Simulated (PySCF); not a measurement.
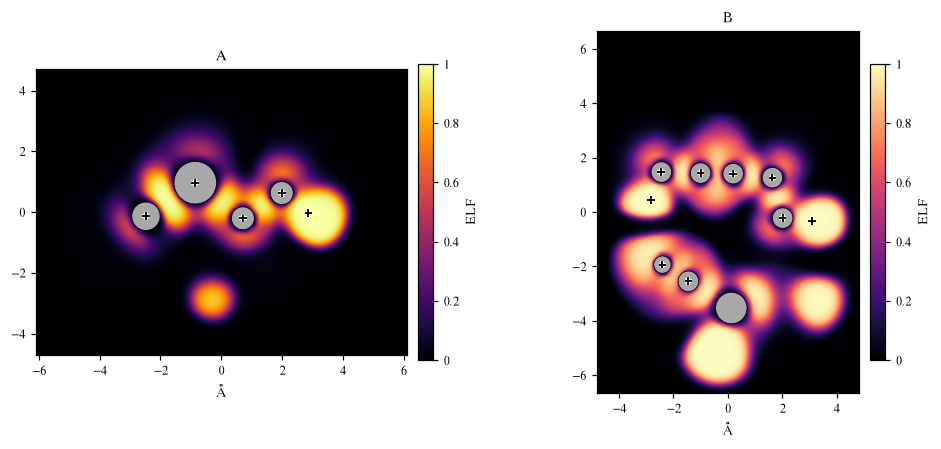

The electron localisation function of 2 systems, each on a plane through atoms (crosses mark nuclei in the plane; grey discs cover the cores).

These are results of PBE0/pcSseg-1, SCF density, gas phase, non-relativistic (PySCF), not measurements.

System 1: C$_{7}$H$_{13}$NSi$_{2}$, the plane of atoms C3, C4 and C5. Geometry: GFN2-xTB.

```xyz
23

C     2.5690    2.3850   -0.3682
C     2.2956    0.9890   -0.1091
C     2.0794   -0.1697    0.1080
C     1.6989   -1.5467    0.3675
C     0.1702   -1.6673    0.4180
C    -0.4586   -1.3646   -0.9400
Si   -2.3398   -1.1068   -0.8403
Si   -2.7765    0.7786    0.4377
C    -1.5524    2.1130   -0.0240
N    -0.7957    2.9134   -0.3424
H     3.1305    2.8183    0.4593
H     1.6240    2.9174   -0.4747
H     3.1461    2.4936   -1.2865
H     2.1304   -1.8677    1.3206
H     2.0968   -2.1923   -0.4220
H    -0.2023   -0.9629    1.1683
H    -0.1074   -2.6749    0.7376
H     0.0053   -0.4578   -1.3384
H    -0.2122   -2.1702   -1.6350
H    -2.9645   -2.2947   -0.2357
H    -2.8757   -0.9905   -2.2035
H    -4.0731    1.4295    0.2131
H    -2.5928    0.6551    1.8901
```

System 2: C$_{6}$H$_{16}$BNSi (SMILES [H]/N=C\C(C)(C)[SiH2]B(C)C), the plane of atoms C5, C7 and H21. Geometry: GFN2-xTB.

```yaml
atoms:
  - { symbol: C, position_ang: [2.4251, 1.1708, 1.1102] }
  - { symbol: B, position_ang: [1.8177, 0.0878, 0.1387] }
  - { symbol: C, position_ang: [2.3699, -1.3824, 0.1964] }
  - { symbol: Si, position_ang: [0.3558, 0.5303, -1.0961] }
  - { symbol: C, position_ang: [-1.3472, 0.0535, -0.2595] }
  - { symbol: C, position_ang: [-1.5205, 0.8573, 1.0268] }
  - { symbol: C, position_ang: [-2.5012, 0.3438, -1.2149] }
  - { symbol: C, position_ang: [-1.2389, -1.4057, -0.0134] }
  - { symbol: N, position_ang: [-0.8942, -2.0298, 1.0261] }
  - { symbol: H, position_ang: [3.2808, 1.6215, 0.6021] }
  - { symbol: H, position_ang: [1.7537, 1.9930, 1.3515] }
  - { symbol: H, position_ang: [2.8122, 0.7606, 2.0419] }
  - { symbol: H, position_ang: [1.5931, -2.0237, 0.6232] }
  - { symbol: H, position_ang: [3.2636, -1.5148, 0.8038] }
  - { symbol: H, position_ang: [2.5657, -1.7988, -0.7910] }
  - { symbol: H, position_ang: [0.1575, 1.9518, -1.4501] }
  - { symbol: H, position_ang: [0.3342, -0.1726, -2.3944] }
  - { symbol: H, position_ang: [-1.5841, 1.9194, 0.7991] }
  - { symbol: H, position_ang: [-0.6824, 0.7119, 1.7074] }
  - { symbol: H, position_ang: [-2.4373, 0.5653, 1.5422] }
  - { symbol: H, position_ang: [-3.4550, 0.0971, -0.7465] }
  - { symbol: H, position_ang: [-2.4076, -0.2409, -2.1273] }
  - { symbol: H, position_ang: [-2.5185, 1.3972, -1.4862] }
  - { symbol: H, position_ang: [-1.4341, -2.0293, -0.8841] }
  - { symbol: H, position_ang: [-0.7195, -1.4392, 1.8391] }
```

Question: Which map belongs to which system?

Answer: Panel A is system 2, C$_{6}$H$_{16}$BNSi: the plane holds B, Si, C and H. Panel B is system 1, C$_{7}$H$_{13}$NSi$_{2}$: the plane holds C, N and H. C–N (1.15 Å): the ELF peaks at about 0.85 between the atoms (a short, multiple covalent bond).

Cost: of two timed runs behind this (PBE0/pcSseg-1 NMR shielding; inputs of 23 to 25 atoms), the shorter needed 2.1 min of wall time and the longer 2.5 min, on one thread of Arm Neoverse N1. The hosts were shared with other jobs.
